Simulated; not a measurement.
## Mo(100) with 4 thermally displaced layers, 2x2: scattering by thermal displacements

Aim: the resistivity of Mo at 80 K from frozen thermal displacements between perfect leads. The measured value for the pure metal at this temperature is 0.482 µΩ cm (CRC Handbook of Chemistry and Physics, 84th ed., 2003, Electrical Resistivity of Pure Metals).

Main program and level: unnamed code; plane-wave DFT, PBE, PAW files; ballistic transport by layer matching (Landauer), zero bias; PAW set soft_1.

**1. The starting structure**

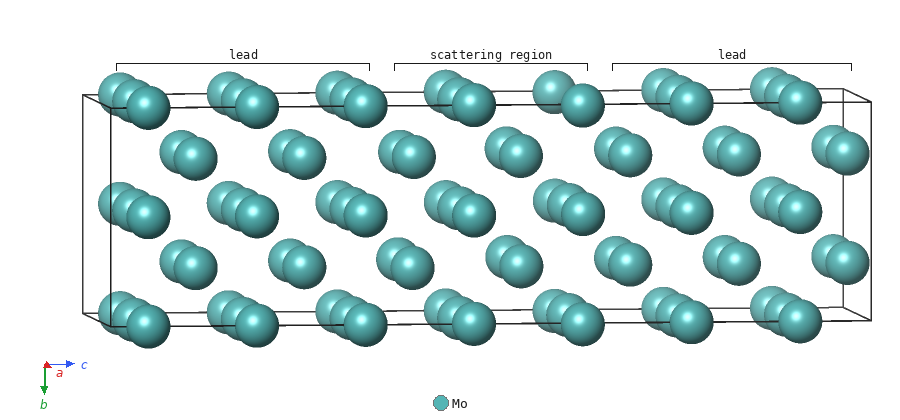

The cell as given, from the side, with the c axis across the page (molybdenum teal). Some periodic images of atoms are drawn too.

The cell holds 56 atoms: 56 Mo. Its edges and angles: a = 6.294 Å, b = 6.294 Å, c = 22.029 Å, α = 90.0°, β = 90.0°, γ = 90.0°. It derives from Mo. Regions: lead, 40 atoms (40 Mo); scattering region, 16 atoms (16 Mo). The structure is stacked along c, and the current runs across the ab planes.

**2. With 4 displaced layers**

Each atom of 4 layers is moved at random, by amounts drawn from a normal law 0.0319 Å wide in each direction from the Debye model (450 K) at 80 K. The layers about the cell's end stay perfect and serve as the lead. Disorder leaves little or no symmetry, which makes such runs dear. Energies from -0.05 to 0.05 eV in steps of 0.05 eV are too few for the program's thermal sum, so it prints no conductance; for a metal the transmission near the Fermi level serves, at a fraction of the cost.

Contents of input.yaml:

```yaml
crystal:
  lattice:
    - [6.294, 0.0, 0.0]
    - [0.0, 6.294, 0.0]
    - [0.0, 0.0, 22.029]
  atoms:
    - { symbol: Mo, position: [0.0, 0.0, 0.0357142857] }
    - { symbol: Mo, position: [0.0, 0.5, 0.0357142857] }
    - { symbol: Mo, position: [0.5, 0.0, 0.0357142857] }
    - { symbol: Mo, position: [0.5, 0.5, 0.0357142857] }
    - { symbol: Mo, position: [0.25, 0.25, 0.1071428571] }
    - { symbol: Mo, position: [0.25, 0.75, 0.1071428571] }
    - { symbol: Mo, position: [0.75, 0.25, 0.1071428571] }
    - { symbol: Mo, position: [0.75, 0.75, 0.1071428571] }
    - { symbol: Mo, position: [0.0, 0.0, 0.1785714286] }
    - { symbol: Mo, position: [0.0, 0.5, 0.1785714286] }
    - { symbol: Mo, position: [0.5, 0.0, 0.1785714286] }
    - { symbol: Mo, position: [0.5, 0.5, 0.1785714286] }
    - { symbol: Mo, position: [0.25, 0.25, 0.25] }
    - { symbol: Mo, position: [0.25, 0.75, 0.25] }
    - { symbol: Mo, position: [0.75, 0.25, 0.25] }
    - { symbol: Mo, position: [0.75, 0.75, 0.25] }
    - { symbol: Mo, position: [0.0, 0.0, 0.3214285714] }
    - { symbol: Mo, position: [0.0, 0.5, 0.3214285714] }
    - { symbol: Mo, position: [0.5, 0.0, 0.3214285714] }
    - { symbol: Mo, position: [0.5, 0.5, 0.3214285714] }
    - { symbol: Mo, position: [0.250173101, 0.2568837277, 0.3946286159] }
    - { symbol: Mo, position: [0.2474165682, 0.7484915281, 0.3920943186] }
    - { symbol: Mo, position: [0.7528842421, 0.2497161735, 0.3939374605] }
    - { symbol: Mo, position: [0.7406479103, 0.7579306599, 0.3927176605] }
    - { symbol: Mo, position: [0.0034444188, 0.9993086324, 0.4637373748] }
    - { symbol: Mo, position: [0.0023444972, 0.5041741033, 0.463992769] }
    - { symbol: Mo, position: [0.4992265193, 0.0034713521, 0.4630268277] }
    - { symbol: Mo, position: [0.492333427, 0.5019995974, 0.4633157879] }
    - { symbol: Mo, position: [0.2402782676, 0.2458788498, 0.5350379387] }
    - { symbol: Mo, position: [0.2439594074, 0.7424443952, 0.5357672798] }
    - { symbol: Mo, position: [0.7545423282, 0.2488197679, 0.5346387263] }
    - { symbol: Mo, position: [0.7519490328, 0.7536310093, 0.5352803414] }
    - { symbol: Mo, position: [0.0027573831, 0.0052795616, 0.6068435092] }
    - { symbol: Mo, position: [0.9958815741, 0.5017599826, 0.6075009147] }
    - { symbol: Mo, position: [0.5055627443, 0.9934968043, 0.6061858805] }
    - { symbol: Mo, position: [0.4957567762, 0.4912215424, 0.6073257359] }
    - { symbol: Mo, position: [0.25, 0.25, 0.6785714286] }
    - { symbol: Mo, position: [0.25, 0.75, 0.6785714286] }
    - { symbol: Mo, position: [0.75, 0.25, 0.6785714286] }
    - { symbol: Mo, position: [0.75, 0.75, 0.6785714286] }
    - { symbol: Mo, position: [0.0, 0.0, 0.75] }
    - { symbol: Mo, position: [0.0, 0.5, 0.75] }
    - { symbol: Mo, position: [0.5, 0.0, 0.75] }
    - { symbol: Mo, position: [0.5, 0.5, 0.75] }
    - { symbol: Mo, position: [0.25, 0.25, 0.8214285714] }
    - { symbol: Mo, position: [0.25, 0.75, 0.8214285714] }
    - { symbol: Mo, position: [0.75, 0.25, 0.8214285714] }
    - { symbol: Mo, position: [0.75, 0.75, 0.8214285714] }
    - { symbol: Mo, position: [0.0, 0.0, 0.8928571429] }
    - { symbol: Mo, position: [0.0, 0.5, 0.8928571429] }
    - { symbol: Mo, position: [0.5, 0.0, 0.8928571429] }
    - { symbol: Mo, position: [0.5, 0.5, 0.8928571429] }
    - { symbol: Mo, position: [0.25, 0.25, 0.9642857143] }
    - { symbol: Mo, position: [0.25, 0.75, 0.9642857143] }
    - { symbol: Mo, position: [0.75, 0.25, 0.9642857143] }
    - { symbol: Mo, position: [0.75, 0.75, 0.9642857143] }
kpoints:
  mp_grid: { grid: [4, 4, 1] }
hamiltonian:
  xc: pbe
  pseudopotentials: { kind: paw, paw: { folder: soft_1 } }
scf:
  occupations: { method: fermi_dirac, width: 0.1 }
output:
  transmission: { leads: [[0, 4]], kmesh: [8, 8], e_range: [-0.05, 0.05], de: 0.05 }
  write_potential: true
  write_density: true
  volumetric_format: npy
```

The run is started by

```
$ dft run input.yaml --threads 4 --pin off --max-ram 15360MiB --backend cpu --events-out ev --progress --plain --runs-dir out
```

Numbers of over 12 decimals in the logs are rounded to 6 here.

The log of the run:

```text
Engine: dft, x86_64-unknown-linux-gnu
Pseudopotentials: kind: paw
Pseudopotential: Mo, paw, valence charge 14, recommended cutoff 420 eV (normal), soft_1/Mo.paw
Functional definition: PBE
  parameter kappa = 0.804
  parameter beta = 0.066725
  exchange = pbe_x(kappa = kappa, mu = beta*pi^2/3)
  correlation = pbe_c(beta = beta)
Crystal: 56 atoms, lattice volume = 872.666 Å³
Basis set: ecut = 420 eV, 17109 PW (Γ)
Bands: 471, of which v1, the nominal top of the filled ones, is band 392 counted from 1 (391 counted from 0)
Symmetry: 1 space group operations
Space group: P1 (ITA 1), of the structure as read, at distance tolerance 9.6e-5 Å
k-points: 10 of 16 (time reversal used)
Non-local potential: Mo, projectors of the file, l = 0: 3, l = 1: 2, l = 2: 2, l = 3: 1
PAW form: soft (Blöchl's): semilocal exchange-correlation on the pseudo side does not see the compensation charge
PAW one-centre angular grid: Mo, 590 points (default); XC on 64 Gauss nodes
Initial density: superposition of atomic densities (chi_scale 0.1, normalization cell)
Initial wavefunctions: pseudopotential atomic-orbital guess
Functional: x = pbe(κ = 0.804, μ = 0.219515), c = pbe(β = 0.066725)
SCF iter   1: F=—  HF=-277573.610711 eV  |F-HF|=—  |Δ(HF+E_count)|=         —  Δρ=1.06e-1  dr2=9.89e1  ethr=3.10e-3  ⟨swp⟩=4.2  Hψ=16595  notcnv=0
preconditioner: auto → Kerker (q_TF=auto, 2.680 Å⁻¹)  [metal: Δε(μ)=0.056 eV  Ē_g=4.671 eV  σ=0.100 eV  W_gap=0.14  n_scr=286 (ndim 8)  ℏωp=23.0 eV  f_vac=0.000  D(μ)=36.98/eV (n_scr^D=302)]
SCF iter   2: F=—  HF=-277548.071318 eV  |F-HF|=—  |Δ(HF+E_count)|=    2.55e1  Δρ=5.92e-2  dr2=2.87e1  ethr=3.10e-3  ⟨swp⟩=2.0  Hψ=9349  notcnv=0
SCF iter   3: F=—  HF=-277539.057133 eV  |F-HF|=—  |Δ(HF+E_count)|=    9.01e0  Δρ=8.01e-3  dr2=2.20e-1  ethr=3.10e-3  ⟨swp⟩=2.2  Hψ=8636  notcnv=0
SCF iter   4: F=—  HF=-277539.114363 eV  |F-HF|=—  |Δ(HF+E_count)|=   5.72e-2  Δρ=9.11e-4  dr2=5.91e-3  ethr=2.81e-5  ⟨swp⟩=2.9  Hψ=8796  notcnv=0
SCF iter   5: F=—  HF=-277539.114702 eV  |F-HF|=—  |Δ(HF+E_count)|=   3.40e-4  Δρ=1.55e-4  dr2=7.56e-5  ethr=7.54e-7  ⟨swp⟩=2.0  Hψ=8073  notcnv=0
SCF iter   6: F=—  HF=-277539.113751 eV  |F-HF|=—  |Δ(HF+E_count)|=   9.52e-4  Δρ=2.50e-5  dr2=2.85e-6  ethr=9.64e-9  ⟨swp⟩=2.2  Hψ=8805  notcnv=0
SCF iter   7: F=—  HF=-277539.113751 eV  |F-HF|=—  |Δ(HF+E_count)|=   1.99e-7  Δρ=3.93e-6  dr2=1.09e-7  ethr=3.63e-10  ⟨swp⟩=3.0  Hψ=9657  notcnv=0
SCF iter   8: F=-277539.113751 eV  HF=-277539.113751 eV  |F-HF|=4.66e-9  |Δ(HF+E_count)|=  6.98e-10  Δρ=8.02e-7  dr2=7.95e-9  ethr=1.28e-11  ⟨swp⟩=6.5  Hψ=10751  notcnv=0
SCF 1 converged in 8 iterations: F = -277539.113751 eV  dr2 = 7.95e-9
  greatest PAW one-centre occupation: 0.999 electrons in one spin orbital (limit 2), on the Mo atom at site 24 (counted from 0), in its partial waves of l = 0
transmission: 144 of 1428 steps passed
transmission: 288 of 1428 steps passed
[...]
transmission: 1428 of 1428 steps passed
SCF converged after 8 iterations
Free energy (F): -277539.113751 eV
Harris-Foulkes:  -277539.113751 eV  (|F-HF|=4.66e-9)
Internal energy: -277537.679365 eV  (E = F + TS)
E sigma→0 (E₀):  -277538.396558 eV
Entropy (-TS):   -1.434386 eV (-25.614 meV/atom)
Fermi energy:    21.187224 eV
--- Per-component energies (eV) ---
  E_band       = -3032.225186
  E_kinetic    = 23664.246093
  E_local      = -43035.235472  (includes V_loc(G=0)·N_el)
  E_nonlocal   = 8292.857312
  E_hartree    = 14657.262863
  E_xc         = -9881.661702
  E_vxc        = -12321.058099  (∫ρ·V_xc dr)
  E_paw        = -179861.958301  (= ΣΔE_a)
  E_vpaw       = -8947.559116  (= ΣTr[D̂ρ^β])
  E_aug_tail   = 0.002635  (compensation charges beyond the density's cutoff)
  E_ewald      = -91373.192793
  E_smearing   = -1.434386  (= −TS)
  E_closure    = -0.000000  (closes the sum)
  Σ components = -277539.113751   (vs F -277539.113751, Δ=0.00e0)
--- Band table (eV; the first three rows and the last of 10) ---
  k-point 0: bands = [... 388 lower, 21.1440, 21.1701, 21.1758, 21.1788, 21.1833, 21.1898, 21.2028, 21.2330, ... 75 higher]
  k-point 1: bands = [... 388 lower, 21.1800, 21.1864, 21.1933, 21.2675, 21.2759, 21.2915, 21.3022, 21.3129, ... 75 higher]
  k-point 2: bands = [... 388 lower, 21.2169, 21.2224, 21.2678, 21.2856, 21.2989, 21.3031, 21.3509, 21.3572, ... 75 higher]
  k-point 9: bands = [... 388 lower, 20.3464, 20.3636, 20.3990, 20.4174, 21.4461, 21.4566, 21.4743, 21.4839, ... 75 higher]
--- Transmission ---
  basis      : 349 plane waves across, 42 finite elements along
  points     : 34, standing for a mesh of 8 x 8
  energies   : 3 from -0.050000 to 0.050000 eV about the Fermi level, 0.050000 eV apart; the leads are filled to 0.000000 eV, and channels, transmission and decay are at 0.000000 eV
  crystal 0  : Mo4, at the sites [0, 4], period 1.5735 Å, over 15.73 Å; its Hamiltonian steps by up to 0.9 meV
    offset         : up to 0.0000 Å between an atom of the period and one for which it stands
    channels       : 6.781250e0 a spin
    conductance    : none, the energies end too early or step too widely for 300 K: set another output.transmission.e_range or a lower de, or, where they end at an eighth of basis.ecutwfc, a higher one
    slowest decay  : 0.0511 /Å at (0.3750, 0.5000)
  junction   : crystal 0 to crystal 0, 0.70 to 21.15 Å
    transmission   : 6.593463e0 a spin
    conductance    : none, the energies end too early or step too widely for 300 K: set another output.transmission.e_range or a lower de, or, where they end at an eighth of basis.ecutwfc, a higher one
```

The job ended after 6.8 min (4 threads of Intel Xeon Platinum 8488C (Sapphire Rapids), shared host; peak memory 7.8 GiB).

In the SCF lines HF is the Harris–Foulkes energy and dr2 the Hartree energy of the density residual, in eV; the loop may stop once dr2 is under the threshold and the program's other checks hold. Hψ counts applications of the Hamiltonian.

Numbers from this step:

- free energy: -277539.1138 eV
- energy at zero smearing: -277538.3966 eV
- Fermi energy: 21.19 eV
- cell area: 39.61 Å²
- transmission per spin nearest the Fermi level: 6.593
- open channels per spin nearest the Fermi level: 6.781
- step of the lead's potential: 0.9 meV

Per spin. Transmission, zone mean against energy, zero at the Fermi level:

```
energy (eV)  transmission, zone mean
    -0.0500                     6.40
     0.0000                     6.59
     0.0500                     6.68
```

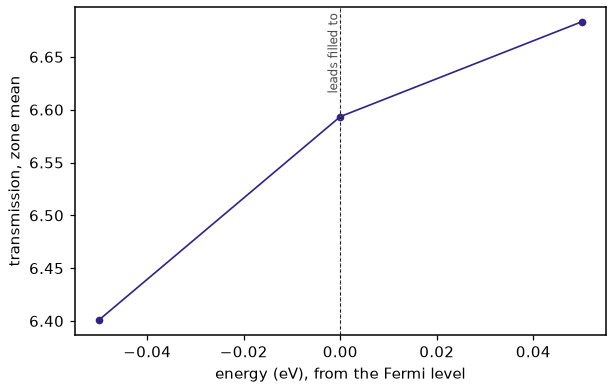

Transmission, zone mean, plotted against energy.

Per spin. The open channels, zone mean, lead by energy, zero at the Fermi level:

```
energy (eV)  open channels, zone mean, lead
    -0.0500                            6.59
     0.0000                            6.78
     0.0500                            6.91
```

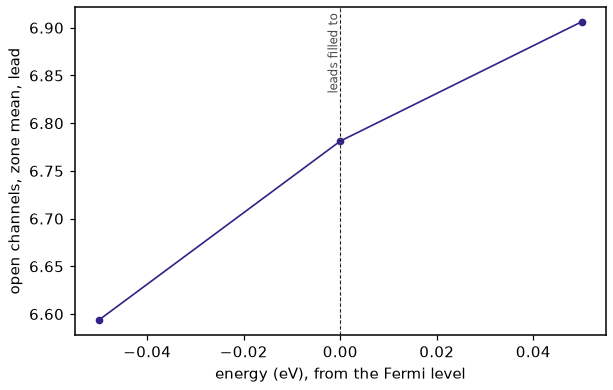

Open channels, zone mean, lead, plotted against energy.

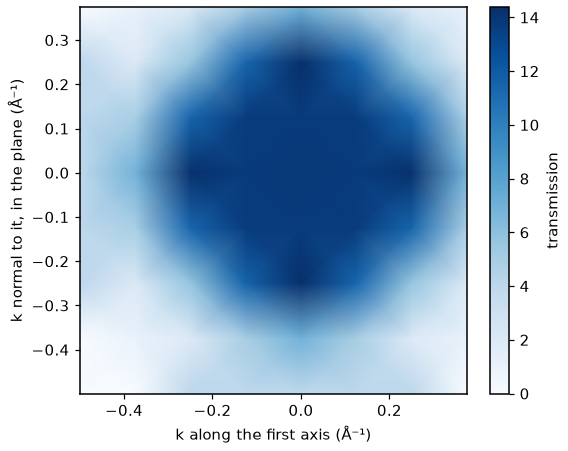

Transmission over k1 and k2. At 0.0000 eV from the Fermi level.

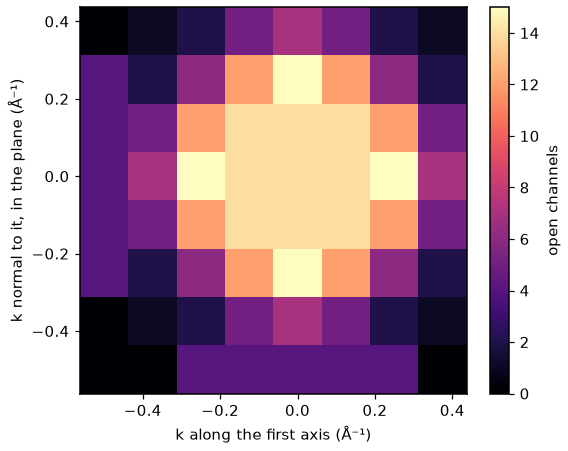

Open channels over k1 and k2. At 0.0000 eV from the Fermi level.

Over the solved energies the transmission per spin lies between 6.40 and 6.68, out of 6.76 channels of the lead on average (up to 6.91).

(Part 1 of 3 ends here.)

[Logs are printed without paths, hosts, clocks, repeated set-up lines and the standing remarks that a program may print on its own settings, such as how far it seeks lower states.]

[Hosts, paths, dates, database ids (printed as entryN), source tags and the programs' standing remarks are cut or masked in the printed files.]
